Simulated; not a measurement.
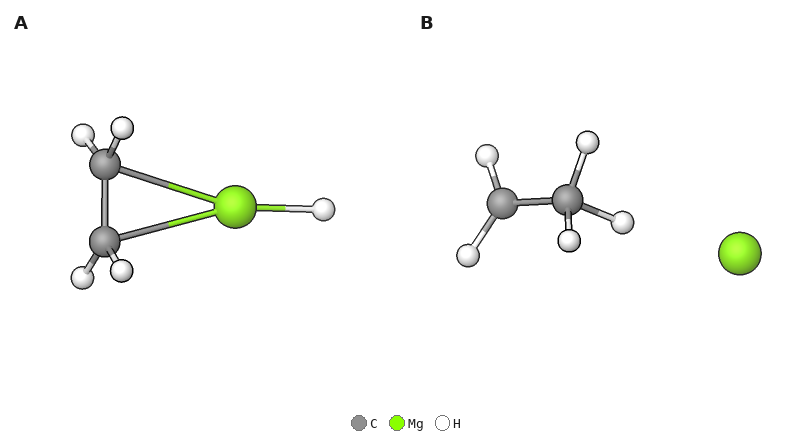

2 stationary structures of one formula. State: charge +1, singlet. Geometries: PBE-D4/def2-SVP. Electronic energies: PBE-D4/def2-SVP, without zero-point energy. No frequency run is at hand to confirm each as a minimum. Each is one conformer, not always the lowest.

Question: Which structure is the most stable?

Answer: A is lowest (C2v); B lies 69.8 kJ/mol above it (Cs).

Run times: of two timed runs behind this (inputs of 8 atoms), the shorter took 33 s of wall time and the longer 39 s, on 2 threads of Arm Neoverse V2. The hosts were shared, so the times are rough. The program was a development build.
